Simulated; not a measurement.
# Geometry relaxation of C₃HF₃

- system: C₃HF₃
- method: MP2/ANO-RCC-VDZP, RHF, sfX2C

The geometry comes from this level: PBE0-D4/def2-TZVP.

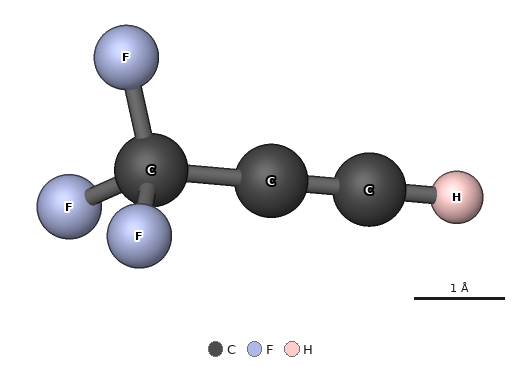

The input geometry (ball-and-stick view, seen at a tilt).

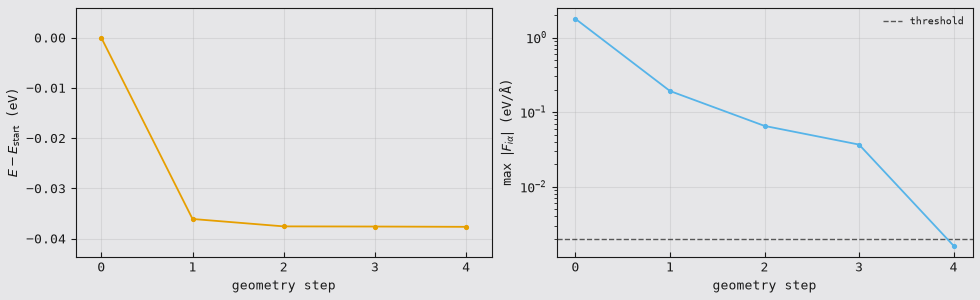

Progress of the relaxation, step by step (the first geometry is step 0 here and step 1 in the log).

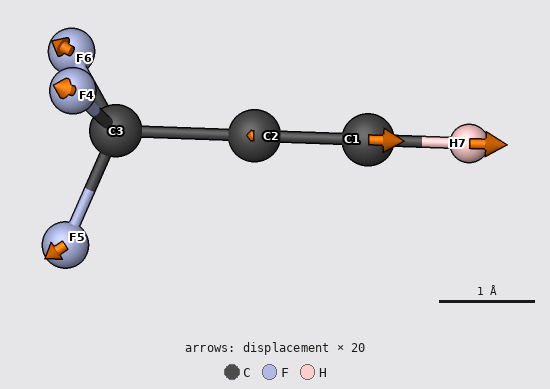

The starting structure with the displacements as orange arrows, magnified 20 times (ball-and-stick view, seen at an oblique angle). The two geometries are laid on each other by the best rigid fit. The energy falls by 0.038 eV in 4 geometry steps. The largest force component goes from 1.8 to 0.0016 eV/Å. H7 moves most after the best rigid fit: 0.021 Å. By element the largest moves are H 0.021 Å, C 0.020 Å, F 0.014 Å. Among the contacts that change: C1–C2 1.195 → 1.220 Å, C3–F4 1.335 → 1.346 Å. (Atoms are counted from 1 in the order of the input.)

The input and output of the run follow.

### The input
```yaml
crystal:
  periodic: [false, false, false]
  atoms:
    - {symbol: C, position_ang: [1.240120, -1.224310, 0.056870]}
    - {symbol: C, position_ang: [0.389860, -0.384860, 0.017830]}
    - {symbol: C, position_ang: [-0.649470, 0.641190, -0.029790]}
    - {symbol: F, position_ang: [-1.829820, 0.117340, -0.368360]}
    - {symbol: F, position_ang: [-0.353670, 1.586810, -0.924540]}
    - {symbol: F, position_ang: [-0.794980, 1.236310, 1.156350]}
    - {symbol: H, position_ang: [1.997970, -1.972480, 0.091640]}
basis:
  gaussian: {orbitals: ANO-RCC-VDZP.json}
correlation: {method: mp2, frozen_orbitals: {C: 1, F: 1, H: 0}}
relax: {f_tol: 0.002}
```

Run as:
```bash
dft run molecule.yaml --threads 1 --pin off --max-ram 3480MiB --events-out events.jsonl --progress --plain --runs-dir runs
```

### Log
```
The last accepted step is kept in runs//last_step.txt (removed where the run ends without a failure and the disk answers)
Functional definition: HF
  name "HF"
  exchange = exact_x
  correlation = 0
these checks for a lower state are left out or cut short: cluster_reference
981 factors; integrals over basis functions are off by at most 3.2e-4 eV
mean field evaluation 1: about -11230.5558 eV, gradient 4.6e1 eV
mean field evaluation 2: about -11230.8215 eV, gradient 4.7e1 eV
mean field evaluation 4: about -11235.1592 eV, gradient 4.6e0 eV
mean field evaluation 8: about -11235.2285 eV, gradient 3.1e-1 eV
mean field -11235.22882161 eV, -412.8870436827 hartree, gradient 2.1e-6 eV, S^2 0.000000; 0 other end points of the search recorded, 0 dependent functions left out
6 core orbitals not correlated: weight in the atoms' cores, before any rotation towards them, 1.000 or more for the frozen orbitals, at most 0.000 for the correlated occupied ones
reference -11235.22882161 eV, -412.8870436827 hartree; 17, 17 occupied and 66, 66 virtual orbitals, 981 factors
second order -25.89239039 eV of doubles, -0.00000000 eV of singles
the calculation of the forces begins
mean field evaluation 16: about -11234.8954 eV, gradient 1.2e0 eV
relax step   1: F+E_penalty+E_count = -11261.12121201 eV  Δ(F+E_penalty+E_count) = +0.000e0 eV  max|allowed force component| = 1.779e0 eV/Å  Δτ_max = 0.0000 Å  (58 SCF iters, accepted)
these checks for a lower state are left out or cut short: starts, cluster_reference, orbital_swaps, neighbouring_geometries, increment
981 factors; integrals over basis functions are off by at most 3.3e-4 eV
mean field -11235.12919376 eV, -412.8833824267 hartree, gradient 1.8e-6 eV, S^2 0.000000; 0 other end points of the search recorded, 0 dependent functions left out
6 core orbitals not correlated: weight in the atoms' cores, before any rotation towards them, 1.000 or more for the frozen orbitals, at most 0.000 for the correlated occupied ones
reference -11235.12919376 eV, -412.8833824267 hartree; 17, 17 occupied and 66, 66 virtual orbitals, 981 factors
second order -26.02809967 eV of doubles, -0.00000000 eV of singles
the calculation of the forces begins
relax step   2: F+E_penalty+E_count = -11261.15729343 eV  Δ(F+E_penalty+E_count) = -3.608e-2 eV  max|allowed force component| = 1.916e-1 eV/Å  Δτ_max = 0.0191 Å  (53 SCF iters, accepted)
these checks for a lower state are left out or cut short: starts, cluster_reference, orbital_swaps, neighbouring_geometries, increment
981 factors; integrals over basis functions are off by at most 3.3e-4 eV
mean field evaluation 32: about -11235.1075 eV, gradient 1.6e-3 eV
mean field -11235.10749582 eV, -412.8825850419 hartree, gradient 1.8e-6 eV, S^2 0.000000; 0 other end points of the search recorded, 0 dependent functions left out
6 core orbitals not correlated: weight in the atoms' cores, before any rotation towards them, 1.000 or more for the frozen orbitals, at most 0.000 for the correlated occupied ones
reference -11235.10749582 eV, -412.8825850419 hartree; 17, 17 occupied and 66, 66 virtual orbitals, 981 factors
second order -26.05127237 eV of doubles, -0.00000000 eV of singles
the calculation of the forces begins
relax step   3: F+E_penalty+E_count = -11261.15876819 eV  Δ(F+E_penalty+E_count) = -1.475e-3 eV  max|allowed force component| = 6.525e-2 eV/Å  Δτ_max = 0.0034 Å  (53 SCF iters, accepted)
these checks for a lower state are left out or cut short: starts, cluster_reference, orbital_swaps, neighbouring_geometries, increment
981 factors; integrals over basis functions are off by at most 3.3e-4 eV
mean field -11235.10703399 eV, -412.8825680700 hartree, gradient 1.8e-6 eV, S^2 0.000000; 0 other end points of the search recorded, 0 dependent functions left out
6 core orbitals not correlated: weight in the atoms' cores, before any rotation towards them, 1.000 or more for the frozen orbitals, at most 0.000 for the correlated occupied ones
reference -11235.10703399 eV, -412.8825680700 hartree; 17, 17 occupied and 66, 66 virtual orbitals, 981 factors
second order -26.05176487 eV of doubles, -0.00000000 eV of singles
the calculation of the forces begins
relax step   4: F+E_penalty+E_count = -11261.15879886 eV  Δ(F+E_penalty+E_count) = -3.067e-5 eV  max|allowed force component| = 3.665e-2 eV/Å  Δτ_max = 0.0008 Å  (53 SCF iters, accepted)
these checks for a lower state are left out or cut short: starts, cluster_reference, orbital_swaps, neighbouring_geometries, increment
981 factors; integrals over basis functions are off by at most 3.3e-4 eV
mean field -11235.10385257 eV, -412.8824511549 hartree, gradient 1.8e-6 eV, S^2 0.000000; 0 other end points of the search recorded, 0 dependent functions left out
6 core orbitals not correlated: weight in the atoms' cores, before any rotation towards them, 1.000 or more for the frozen orbitals, at most 0.000 for the correlated occupied ones
reference -11235.10385257 eV, -412.8824511549 hartree; 17, 17 occupied and 66, 66 virtual orbitals, 981 factors
second order -26.05500486 eV of doubles, -0.00000000 eV of singles
the calculation of the forces begins
relax step   5: F+E_penalty+E_count = -11261.15885743 eV  Δ(F+E_penalty+E_count) = -5.857e-5 eV  max|allowed force component| = 1.613e-3 eV/Å  Δτ_max = 0.0007 Å  (52 SCF iters, accepted)
these checks for a lower state are left out or cut short: cluster_reference
981 factors; integrals over basis functions are off by at most 3.3e-4 eV
mean field evaluation 64: about -11235.1016 eV, gradient 1.2e0 eV
mean field -11235.10385257 eV, -412.8824511549 hartree, gradient 1.8e-6 eV, S^2 0.000000; 1 other end points of the search recorded, 0 dependent functions left out
6 core orbitals not correlated: weight in the atoms' cores, before any rotation towards them, 1.000 or more for the frozen orbitals, at most 0.000 for the correlated occupied ones
reference -11235.10385257 eV, -412.8824511549 hartree; 17, 17 occupied and 66, 66 virtual orbitals, 981 factors
second order -26.05500486 eV of doubles, -0.00000000 eV of singles
the calculation of the forces begins
Total energy: -11261.15885743 eV, -413.8399549228 hartree
Relativity: scalar
Atom 0 at     1.254172    -1.238177     0.057511 Å, force    -0.001455     0.001511    -0.000125 eV/Å
Atom 1 at     0.386589    -0.381635     0.017692 Å, force     0.001567    -0.001613     0.000154 eV/Å
Atom 2 at    -0.651502     0.643194    -0.029878 Å, force     0.000652    -0.000631     0.000002 eV/Å
Atom 3 at    -1.843100     0.119439    -0.370821 Å, force    -0.000475    -0.000023    -0.000101 eV/Å
Atom 4 at    -0.357311     1.598476    -0.930629 Å, force    -0.000036     0.000404    -0.000269 eV/Å
Atom 5 at    -0.801530     1.245717     1.163824 Å, force    -0.000180     0.000306     0.000337 eV/Å
Atom 6 at     2.012692    -1.987013     0.092301 Å, force    -0.000073     0.000046     0.000003 eV/Å
Dipole moment:     0.414536    -0.409246     0.019008 e Å
Checks for a lower state left out: cluster_reference
```

### Trajectory as extended XYZ (Å, eV, eV/Å), 5 frames, from step=1 to step=5
```
7
Properties=species:S:1:pos:R:3:forces:R:3 step=1 energy=-11261.12121
C     1.2401   -1.2243    0.0569    1.7791  -1.7564   0.0816
C     0.3899   -0.3849    0.0178   -1.7452   1.7229  -0.0801
C    -0.6495    0.6412   -0.0298    0.3694  -0.3647   0.0169
F    -1.8298    0.1173   -0.3684   -0.4450  -0.1806  -0.1248
F    -0.3537    1.5868   -0.9245    0.0968   0.3586  -0.3289
F    -0.7950    1.2363    1.1563   -0.0653   0.2301   0.4348
H     1.9980   -1.9725    0.0916    0.0101  -0.0100   0.0005
7
Properties=species:S:1:pos:R:3:forces:R:3 step=2 energy=-11261.15729
C     1.2536   -1.2376    0.0575    0.0158  -0.0155   0.0007
C     0.3864   -0.3815    0.0177   -0.0463   0.0456  -0.0021
C    -0.6531    0.6448   -0.0300    0.1906  -0.1882   0.0087
F    -1.8396    0.1207   -0.3699   -0.1916  -0.0753  -0.0533
F    -0.3579    1.5956   -0.9281    0.0395   0.1548  -0.1404
F    -0.8009    1.2438    1.1605   -0.0296   0.0999   0.1854
H     2.0116   -1.9859    0.0923    0.0216  -0.0214   0.0010
7
Properties=species:S:1:pos:R:3:forces:R:3 step=3 energy=-11261.15877
C     1.2546   -1.2386    0.0575   -0.0179   0.0177  -0.0009
C     0.3869   -0.3819    0.0177   -0.0157   0.0154  -0.0006
C    -0.6523    0.6440   -0.0299    0.0653  -0.0644   0.0030
F    -1.8428    0.1199   -0.3707   -0.0330  -0.0104  -0.0087
F    -0.3577    1.5983   -0.9302    0.0046   0.0270  -0.0229
F    -0.8017    1.2457    1.1633   -0.0067   0.0181   0.0300
H     2.0130   -1.9873    0.0923    0.0035  -0.0034   0.0002
7
Properties=species:S:1:pos:R:3:forces:R:3 step=4 energy=-11261.15880
C     1.2541   -1.2381    0.0575   -0.0230   0.0228  -0.0011
C     0.3863   -0.3814    0.0177    0.0294  -0.0290   0.0014
C    -0.6517    0.6434   -0.0299    0.0265  -0.0261   0.0012
F    -1.8424    0.1196   -0.3706   -0.0366  -0.0134  -0.0100
F    -0.3574    1.5979   -0.9302    0.0067   0.0297  -0.0263
F    -0.8014    1.2453    1.1632   -0.0063   0.0195   0.0347
H     2.0125   -1.9868    0.0923    0.0035  -0.0035   0.0002
7
Properties=species:S:1:pos:R:3:forces:R:3 step=5 energy=-11261.15886
C     1.2542   -1.2382    0.0575   -0.0015   0.0015  -0.0001
C     0.3866   -0.3816    0.0177    0.0016  -0.0016   0.0002
C    -0.6515    0.6432   -0.0299    0.0007  -0.0006   0.0000
F    -1.8431    0.1194   -0.3708   -0.0005   0.0000  -0.0001
F    -0.3573    1.5985   -0.9306    0.0000   0.0004  -0.0003
F    -0.8015    1.2457    1.1638   -0.0002   0.0003   0.0003
H     2.0127   -1.9870    0.0923   -0.0001   0.0000   0.0000
```

### Summary

| quantity | value |
| --- | --- |
| outcome | converged |
| total energy | −413.839955 hartree |
| SCF energy | −412.882451 hartree |
| MP2 energy | −413.839955 hartree |
| correlation energy | −0.957504 hartree |
| basis functions | 89 |
| largest force | 0.002 eV/Å |
| SCF solution under orbital rotations | stable |
| hardware | 1 thread of Intel Xeon @ 2.50GHz (Skylake/Cascade Lake), 16 GiB of memory available, shared host |
| wall time | 2.2 min |
| peak memory | 0.26 GiB |
